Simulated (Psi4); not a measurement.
# CH2BrI (bromoiodomethane) at BLYP/def2-SVP (core potential)

Aim: the vertical singlet–triplet gap of CH2BrI (bromoiodomethane) at BLYP/def2-SVP (core potential), from 2 runs. 

Program for the calculation: Psi4 1.11.

9 further runs of the same task are left out: 9 that didn't finish.

### 1 The system as given

CH2BrI: 5 atoms, total charge 0, spin state singlet. As SMILES, `BrCI`. The shape is that of a PBE0-D4/def2-TZVP optimisation.

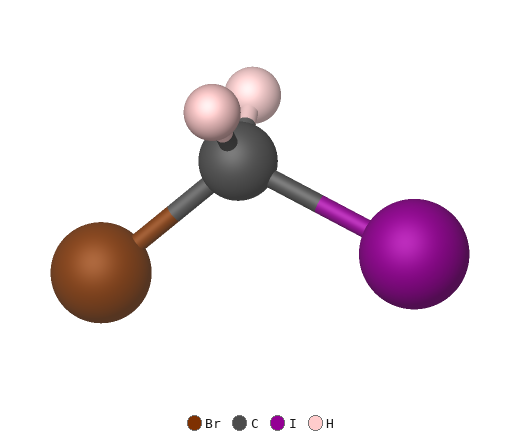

The structure, seen from a chosen angle (bromine brown, carbon dark grey, iodine purple, hydrogen pink).

### 2 A single-point energy at BLYP/def2-SVP (core potential)

The input, input.inp:

```
memory 1.6 GB

molecule geom {
  0 1
  Br
  C 1 1.919805
  I 2 2.125967 1 114.45125
  H 2 1.083782 1 108.02137 3 -119.42951
  H 2 1.083844 4 111.84543 1 118.73829
  symmetry c1
}

set globals {
  reference            rks
  puream               true
  e_convergence        1e-09
  d_convergence        1e-08
  scf_type             pk
  dft_radial_points    99
  dft_spherical_points 590
}

result, w = energy("blyp/def2-SVP", return_wfn=True)
oeprop(w, "MULLIKEN_CHARGES", "MAYER_INDICES", "LOWDIN_CHARGES", title="BLYP")
```

Command:

```console
$ psi4 -i input.inp -o input.out -n 1
```

input.out, shortened:

```text
[...]
    !!!  WARNING: ECP capability is in beta. Please check occupations closely.  !!!
[...]
  Running in c1 symmetry.
[...]
  Nuclear repulsion =  262.313254477859687
[...]
  Multiplicity = 1
[...]
  Nalpha       = 34
  Nbeta        = 34
[...]
    Number of basis functions: 82
[...]
   @RKS iter   1: -2910.20573281734141   -3.60942e+00   1.85156e-02 ADIIS/DIIS
[...]
   @RKS iter  12: -2910.75531030648244    1.36424e-12   1.35115e-09 DIIS
[...]
    Orbital Energies [Eh]
    ---------------------
    Doubly Occupied:
       1A   -481.072433     2A    -61.802536     3A    -55.744860
       4A    -55.740486     5A    -55.740295     6A    -10.011370
       7A     -8.396220     8A     -6.610920     9A     -6.283115
      10A     -6.268397    11A     -6.267750    12A     -4.681220
      13A     -4.664626    14A     -4.664113    15A     -2.488867
      16A     -2.485196    17A     -2.484717    18A     -2.473817
      19A     -2.473813    20A     -1.816169    21A     -1.811334
      22A     -1.810901    23A     -1.797342    24A     -1.797342
      25A     -0.751621    26A     -0.658725    27A     -0.571548
      28A     -0.424068    29A     -0.378680    30A     -0.352432
      31A     -0.248161    32A     -0.244906    33A     -0.224700
      34A     -0.222978
[...]
  @RKS Final Energy: -2910.75531030648244
   => Energetics <=
    Nuclear Repulsion Energy =            262.3132544778596866
    One-Electron Energy =               -4675.1219630333962414
    Two-Electron Energy =                1621.7039575346861966
    DFT Exchange-Correlation Energy =    -119.6505592856324256
    Empirical Dispersion Energy =           0.0000000000000000
    VV10 Nonlocal Energy =                  0.0000000000000000
    Total Energy =                      -2910.7553103064824427
[...]
 Multipole Moments:
 ------------------------------------------------------------------------------------
     Multipole            Electronic (a.u.)      Nuclear  (a.u.)        Total (a.u.)
 ------------------------------------------------------------------------------------
 L = 1.  Multiply by 2.5417464519 to convert [e a0] to [Debye]
 Dipole X            :         -0.0001776            0.0002077            0.0000300
 Dipole Y            :        -53.0690693           53.4460258            0.3769565
 Dipole Z            :         61.5372557          -61.2472798            0.2899759
 Magnitude           :                                                    0.4755862
[...]
  Mulliken Charges: (a.u.)
   Center  Symbol    Alpha    Beta     Spin     Total
       1    BR    17.53167 17.53167  0.00000 -0.06334
       2     C     3.07159  3.07159  0.00000 -0.14318
       3     I    12.49345 12.49345  0.00000  0.01309
       4     H     0.45165  0.45165  0.00000  0.09670
       5     H     0.45164  0.45164  0.00000  0.09672
   Total alpha = 34.00000, Total beta = 34.00000, Total charge = -0.00000
  Lowdin Charges: (a.u.)
   Center  Symbol    Alpha    Beta     Spin     Total
       1    BR    17.46869 17.46869  0.00000  0.06263
[...]
```

Run time: 7.5 s. Hardware: 1 thread of Intel Xeon 6975P-C (Granite Rapids), shared host; peak memory 0.81 GiB.

### 3 The triplet, same level

The input, job.json:

```json
{
 "schema_name": "qcschema_input",
 "schema_version": 1,
 "molecule": {
  "schema_name": "qcschema_molecule",
  "schema_version": 2,
  "symbols": ["Br", "C", "I", "H", "H"],
  "geometry": [-3.41586894, -0.17234302, 0.67141969, 0.05215644, 0.15420165, -0.34241837, 2.69172589, -1.47285254, 2.2121134, 0.48736037, 2.15088628, -0.47791174, 0.2787346, -0.79897621, -2.1410597],
  "molecular_charge": 0,
  "molecular_multiplicity": 3,
  "fix_symmetry": "c1",
  "fix_com": true,
  "fix_orientation": true
 },
 "driver": "energy",
 "model": {
  "method": "blyp",
  "basis": "def2-SVP"
 },
 "keywords": {
  "reference": "uks",
  "puream": true,
  "e_convergence": 1e-09,
  "d_convergence": 1e-06,
  "scf_type": "pk",
  "dft_radial_points": 99,
  "dft_spherical_points": 590,
  "maxiter": 100,
  "soscf": true,
  "soscf_start_convergence": 0.001,
  "scf_properties": ["WIBERG_LOWDIN_INDICES", "MULLIKEN_CHARGES", "MAYER_INDICES"]
 }
}
```

Command:

```console
$ psi4 --qcschema job.json -n 1 --memory 1600MB
```

stdout, shortened:

```text
[...]
    !!!  WARNING: ECP capability is in beta. Please check occupations closely.  !!!
[...]
  Running in c1 symmetry.
[...]
  Nuclear repulsion =  262.313269371366061
[...]
  Multiplicity = 3
[...]
  Nalpha       = 35
  Nbeta        = 33
[...]
    Number of basis functions: 82
[...]
   @UKS iter   1: -2909.78015025497189   -3.16935e+00   1.90755e-02 DIIS/ADIIS
[...]
   @UKS iter  21: -2910.60703060317564   -3.70164e-10   1.29763e-07 SOKS, nmicro=conv
[...]
   @S^2 Observed:                2.002020214E+00
[...]
  @UKS Final Energy: -2910.60703060317564
   => Energetics <=
    Nuclear Repulsion Energy =            262.3132693713660615
    One-Electron Energy =               -4674.3825958149736834
    Two-Electron Energy =                1621.1310258475746195
    DFT Exchange-Correlation Energy =    -119.6687300071423863
    Empirical Dispersion Energy =           0.0000000000000000
    VV10 Nonlocal Energy =                  0.0000000000000000
    Total Energy =                      -2910.6070306031756445
[...]
 Multipole Moments:
 ------------------------------------------------------------------------------------
     Multipole            Electronic (a.u.)      Nuclear  (a.u.)        Total (a.u.)
 ------------------------------------------------------------------------------------
 L = 1.  Multiply by 2.5417464519 to convert [e a0] to [Debye]
 Dipole X            :         52.4358468          -51.1832320            1.2526147
 Dipole Y            :         40.5488279          -40.5761992           -0.0273713
 Dipole Z            :        -74.2376290           74.1290425           -0.1085865
 Magnitude           :                                                    1.2576104
[...]
  Mulliken Charges: (a.u.)
   Center  Symbol    Alpha    Beta     Spin     Total
       1    BR    17.73068 17.52072  0.20996 -0.25140
       2     C     3.25218  2.87353  0.37864 -0.12571
       3     I    13.03914 11.72461  1.31453  0.23626
       4     H     0.48901  0.44059  0.04842  0.07040
       5     H     0.48900  0.44056  0.04844  0.07044
   Total alpha = 35.00000, Total beta = 33.00000, Total charge =  0.00000
  Mayer Bond Indices:
  Total Bond Index:
[...]
```

The result, in JSON:

```text
{
 "driver": "energy",
 "model": {
  "method": "blyp",
  "basis": "def2-SVP"
 },
 "success": true,
 "return_result": -2910.6070306031756,
 "properties": {
  "calcinfo_nbasis": 82,
  "calcinfo_nmo": 82,
  "calcinfo_nalpha": 35,
  "calcinfo_nbeta": 33,
  "calcinfo_natom": 5,
  "nuclear_repulsion_energy": 262.31326937136606,
  "return_energy": -2910.6070306031756,
  "scf_one_electron_energy": -4674.382595814974,
  "scf_two_electron_energy": 1621.1310258475746,
  "scf_xc_energy": -119.66873000714239,
  "scf_dipole_moment": [1.2526147356481303, -0.027371332946245275, -0.10858654983248073],
  "scf_total_energy": -2910.6070306031756,
  "scf_iterations": 21
 }
}
```

It took 63 s on 1 thread of Intel Xeon 6975P-C (Granite Rapids), shared host; peak memory 0.81 GiB.

### 4 What came out

At BLYP/def2-SVP (core potential):

| quantity | value |
| --- | --- |
| singlet: total energy | -2910.75531 Eh |
| singlet: dipole moment | 1.21 D |
| singlet: HOMO energy | -6.07 eV |
| singlet: LUMO energy | -2.07 eV |
| singlet: HOMO–LUMO gap | 4.00 eV |
| triplet: total energy | -2910.60703 Eh |
| triplet: dipole moment | 3.20 D |
| triplet: HOMO energy (highest over α and β) | -2.19 eV |
| triplet: ⟨S²⟩ | 2.002 |
| vertical energy of the triplet above the singlet | 4.035 eV |

**Reading.** At this shape the triplet lies 4.03 eV (93 kcal/mol) above the singlet. Mulliken charges (singlet) run from -0.14 on C2 to +0.10 on H5; they depend strongly on the basis.
